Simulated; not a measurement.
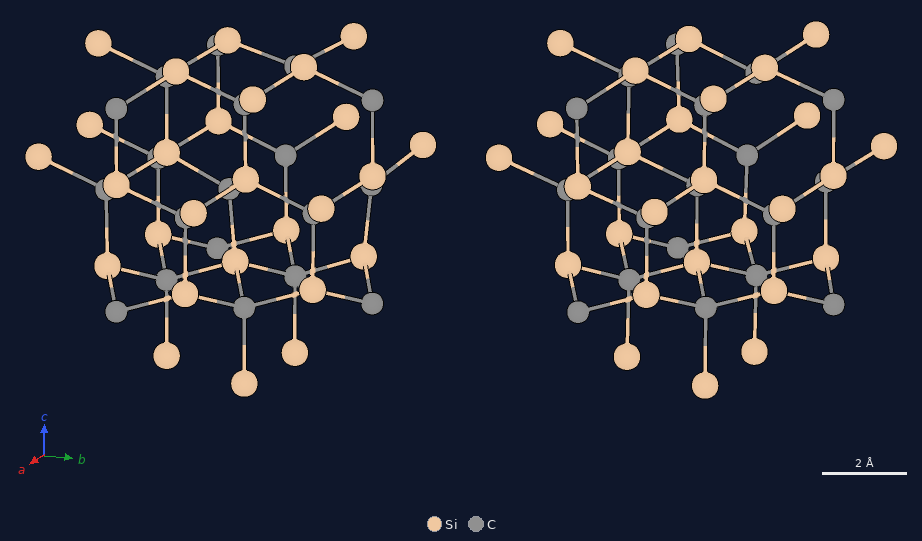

Two geometries of a defect cell of composition Si$_{47}$C$_{48}$ (cell charge −2), drawn at one scale. One is the start of a relaxation, the other its converged end. The picture is a ball-and-stick view of the atoms within 5.0 Å of the atom that moves most (axes of the cell of the calculation (origin shifted)), seen slightly off an axis.

Theory: DFT, PBEsol, PAW, plane waves. Set-up: plane-wave cutoff 420 eV; k-point mesh 1 × 1 × 1; no spin polarisation; atoms relaxed in a fixed cell; force threshold 0.03 eV/Å; at most 80 steps.

Which one is relaxed?

Answer. The left one is the relaxed one. The atom that moves furthest is a C atom (0.20 Å along [3 −2 −1]). Largest moves by element: C 0.20 Å, Si 0.09 Å. The cell stays as it was. Near-neighbour distances that change, for instance: C–Si 1.899 → 1.791 Å, C–Si 1.920 → 1.826 Å, C–Si 1.902 → 1.813 Å, C–Si 1.836 → 1.917 Å. Bond angles that change, for instance: C–Si–C 111.1° → 103.1°, C–Si–C 106.6° → 114.1°, Si–C–Si 108.1° → 114.8°. Over 4 geometry steps the energy falls by 2.435 eV per cell of the calculation. The largest force component goes from 2.7 to 0.016 eV/Å.

Limits of the set-up: the cell is charged, on a uniform background, and energies carry no finite-size correction.

Timing: the PBEsol relaxation behind this (95 atoms in its input) took 5.8 s of wall time on one NVIDIA GB300 GPU, with 8 threads of Arm Neoverse V2. The host was shared with other jobs. The program was a development build.
